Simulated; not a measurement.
Input

```
crystal:
  lattice:
    - [4.704, 0.0, 0.0]
    - [0.0, 4.704, 0.0]
    - [0.0, 0.0, 3.134]
  atoms:
    - { symbol: Zn, position: [0.0, 0.0, 0.0] }
    - { symbol: Zn, position: [0.5, 0.5, 0.5] }
    - { symbol: F, position: [0.303, 0.303, 0.0] }
    - { symbol: F, position: [0.697, 0.697, 0.0] }
    - { symbol: F, position: [0.197, 0.803, 0.5] }
    - { symbol: F, position: [0.803, 0.197, 0.5] }
scf:
  occupations: { method: fixed }
output:
  forces: true
  stress: true
  eigenvalues: true
  write_density: true
  write_potential: true
  elf: true
  volumetric_format: npy
hamiltonian:
  xc: r2scan
basis:
  ecutwfc: 560
kpoints:
  mp_grid: { grid: [6, 6, 9] }
relax:
  f_tol: 0.002
  max_steps: 60
  cell: { stress_tol: 0.02, p_target: 0 }
```

Run with:

```sh
dft run input.yaml --threads 3 --pin off --max-ram 8192MiB --backend cpu --events-out ev --progress --plain --runs-dir out
```

Below, planes, directions and counts refer to the conventional cell (a = 4.70 Å, b = 4.70 Å, c = 3.13 Å, α = 90.00°, β = 90.00°, γ = 90.00°).

The fields are those of the relaxed geometry.

Space group P4₂/mnm; a generated structure, not necessarily the stable one.

Level of theory: DFT r2SCAN, scalar-relativistic, plane waves, PAW.

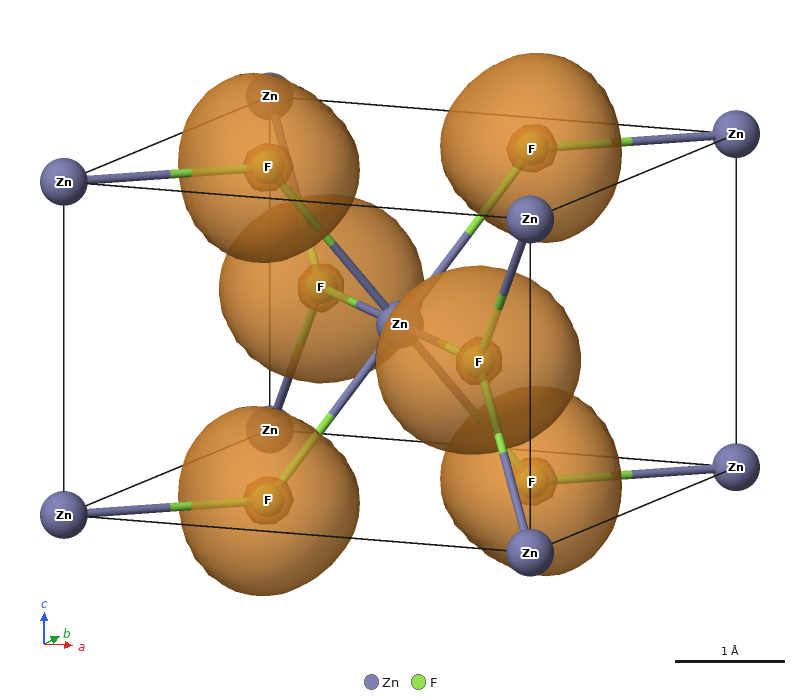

ZnF$_{2}$. Isosurface of the ELF at 0.6 (orange), seen slightly off an axis. Core shells and regions of very low density are left out. Sticks mark near contacts.

Core electrons are frozen (PAW), and the valence fields are smoothed inside the atomic spheres.

Describe the localisation domains.

The ELF exceeds this value in four regions wrapped around F (the valence shell of each), counted in one cell of 6 atoms. Regions shared between cells count once. Profiles from the grid: Zn–F (2.02 Å): the ELF peaks at about 0.80 in the valence shell of F, 0.6 Å from its nucleus, and is about 0.10 at the midpoint (no localised pair shows between them).

Time and hardware: the r2SCAN cell relaxation behind this (6 atoms in its input) took 17 s on 3 threads of Intel Xeon 6975P-C (Granite Rapids), with a peak memory of 0.67 GiB. The host was shared with other jobs. The program was a development build.
